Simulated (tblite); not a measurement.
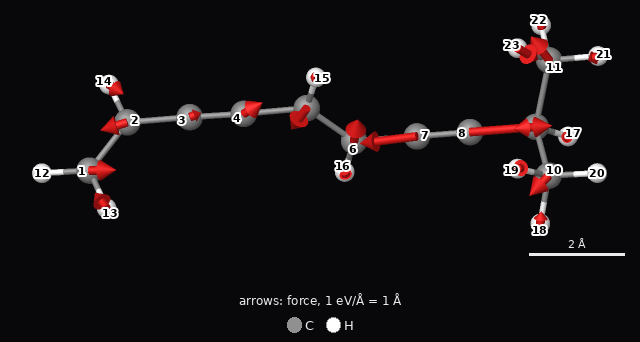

Starting geometry of C11H12 with the computed forces as red arrows. A ball-and-stick model, seen at a tilt.

Method: GFN2-xTB geometry optimisation, gas phase in tblite 0.8.0. 

Question: What follows when this structure is relaxed?

Answer: It isn't relaxed: the largest force vector, on a C atom, is 1.83 eV/Å. The final displacements have little in common with the starting forces (cosine between the two patterns 0.07). The largest move after the best rigid fit is that of an H atom, 1.09 Å. By element the largest moves are H 1.09 Å, C 0.38 Å. Near-neighbour distances that change, for instance: C–H 1.115 → 1.088 Å, C–C 1.476 → 1.451 Å, C–C 1.421 → 1.398 Å, C–H 1.094 → 1.077 Å. Bond angles that change, for instance: C–C–H 118.0° → 115.6°. After 128 geometry steps the energy has fallen by 2.57 kcal/mol. The run took 3.1 s on 2 threads of Intel(R) Xeon(R) Processor @ 2.50GHz (shared host).
